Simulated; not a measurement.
# Calculations on SiNH$_{2}$F$_{3}$ and related structures

Part 1: Relaxation

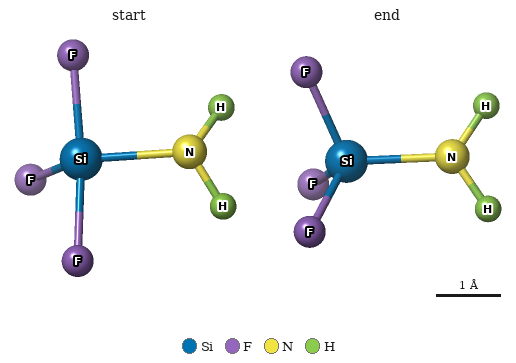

The structure of SiNH2F3 before (left) and after (right) a relaxation, at one scale.

A ball-and-stick model, seen at a tilt.

It is one of the separated products of a reaction.

Theory: RKS PBE0-D4/def2-TZVP.

Input
```yaml
crystal:
  periodic: [false, false, false]
  atoms:
    - {symbol: Si, position_ang: [-0.619730, 1.042260, 0.394323]}
    - {symbol: F, position_ang: [-1.900814, 0.136370, 0.912421]}
    - {symbol: F, position_ang: [0.690691, 1.750404, -0.361493]}
    - {symbol: F, position_ang: [-1.544795, 2.304992, 0.073845]}
    - {symbol: N, position_ang: [0.278666, 0.685524, 1.825711]}
    - {symbol: H, position_ang: [-0.242267, 0.595286, 2.684698]}
    - {symbol: H, position_ang: [1.148800, 1.172959, 1.971857]}
basis:
  gaussian: {orbitals: def2-TZVP}
hamiltonian: {xc: pbe0, dispersion: d4}
relax: {f_tol: 0.005, max_steps: 200}
```

Command:
```bash
dft run in.yaml --threads 4 --pin off --events-out ev --progress --plain --max-ram 46080MiB --backend cuda --devices 0, --max-vram 37GiB
```

> Describe what moved and what it gained.

The atom that moves furthest after the best rigid fit is F3 (0.70 Å). Largest moves by element: F 0.70 Å, N 0.25 Å, H 0.20 Å, Si 0.19 Å. Near-neighbour distances that change, for instance: Si1–F3 1.670 → 1.574 Å, Si1–F2 1.652 → 1.574 Å, Si1–N5 1.727 → 1.672 Å, Si1–F4 1.598 → 1.578 Å. Bond angles that change, for instance: F2–Si1–F3 169.3° → 110.3°, F2–Si1–N5 91.7° → 109.6°, F3–Si1–N5 93.1° → 109.5°. The energy falls by 2.157 eV in 8 accepted moves (9 points after the start). The largest force component goes from 3.8 to 0.0032 eV/Å. The line search rejected the trial step at point 8 of the run, counted from 0.

Part 2: Relaxation

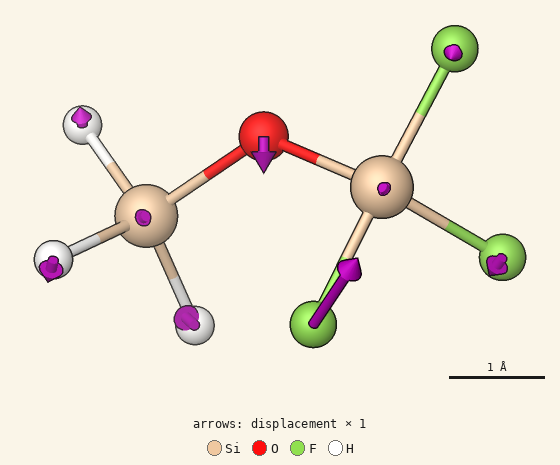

A relaxation of Si2H3OF3. The starting structure is drawn; purple arrows show the displacements, at their true length. The two geometries are superimposed by the best rigid fit.

Style: ball-and-stick. Shown at a tilt.

Computed with RKS PBE0-D4/def2-TZVP. Settings: force threshold 0.005 eV/Å; at most 200 steps.

**Atoms of which element are displaced furthest, and by how much?**

Fluorine: up to 1.24 Å, against 0.51 Å for hydrogen.

**What did the optimiser do to the structure, and how much energy did it gain?**

The largest move after the best rigid fit is that of an F atom, 1.24 Å. By element the largest moves are F 1.24 Å, H 0.51 Å, O 0.40 Å, Si 0.19 Å. Among the contacts that change: F–Si 1.661 → 1.570 Å, O–Si 1.651 → 1.585 Å, F–Si 1.598 → 1.570 Å, O–Si 1.655 → 1.646 Å. Bond angles that change, for instance: F–Si–F 166.3° → 108.1°, Si–O–Si 130.2° → 156.1°, O–Si–F 94.8° → 111.3°. The energy falls by 224.5 kJ/mol in 31 accepted moves (32 points after the start). The largest force component goes from 4.4 to 0.0017 eV/Å. The line search rejected the trial step at point 27 of the run, counted from 0. The forces were under the threshold at step 10 (counted from 0), but the run went on from there.

Part 3: Reaction

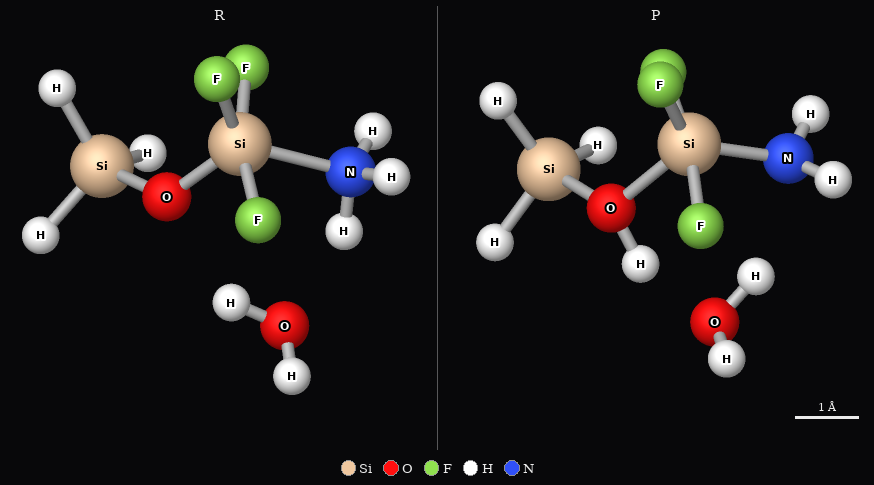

Reactant (R) and product (P) of one elementary step of Si₂NH₈O₂F₃. The picture is a ball-and-stick view, seen from a free direction.

Stationary points at PBE0-D4/def2-TZVP, single-point energies with wB97M-V, PBE-D4, SPW92 (LDA), BLYP-D4, PBE-QIDH, B97M-V (def2-TZVPP where no basis is named). The energies are electronic, without zero-point or thermal terms, and both ends are the minima reached downhill from the saddle, with any fragments still in contact.

Question: Predict the saddle point between them and the barrier.

Answer: From R over the saddle to P, bonds form: H–O (2.02 → 1.22 → 1.02 Å), H–O (1.85 → 1.06 → 0.98 Å). Bonds break: H–N (1.04 → 1.60 → 2.07 Å), H–O (0.97 → 1.20 → 1.55 Å). The saddle has one imaginary mode, 612i cm⁻¹. With wB97M-V the barrier is 21.0 kcal/mol from R and 4.5 kcal/mol from P, and P lies 16.5 kcal/mol above R.

```tsv
level	barrier from R (kcal/mol)	barrier from P (kcal/mol)	P less R (kcal/mol)
wB97M-V	21.0	4.5	16.5
PBE-D4	16.4	0.8	15.6
SPW92 (LDA)	8.4	−3.3	11.7
BLYP-D4	19.3	2.5	16.8
PBE-QIDH	20.6	3.2	17.5
B97M-V	23.2	4.8	18.4
```

The saddle point in the same view, with dashed sticks for the bonds that form or break:

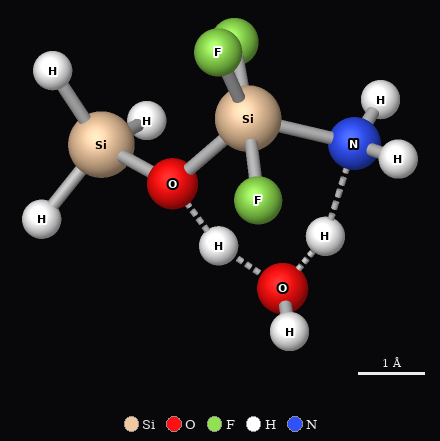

Timing: 23 timed runs behind this (inputs of 7 to 16 atoms) took 1.4 s to 1.9 min of wall time each (median 2.5 s), on one NVIDIA H100 GPU, with 4 threads of AMD EPYC 7R13. Of these: BLYP-D4/def2-TZVPP (3 runs, 16 atoms), 1.6 to 2.1 s each; PBE-D4/def2-TZVPP (3 runs, 16 atoms), 2 to 2.1 s each; wB97M-V/def2-TZVPP (3 runs, 16 atoms), 2.5 to 2.6 s each; B97M-V/def2-TZVPP (3 runs, 16 atoms), 2.5 to 4 s each; PBE0-D4/def2-TZVP relaxation (2 runs, 7 to 9 atoms), 6 to 36 s each; PBE0-D4/def2-TZVP vibrational analysis (3 runs, 16 atoms), 94 s to 1.9 min each. This isn't a like-for-like benchmark. The hosts and some GPUs were shared, and the program was a development build.
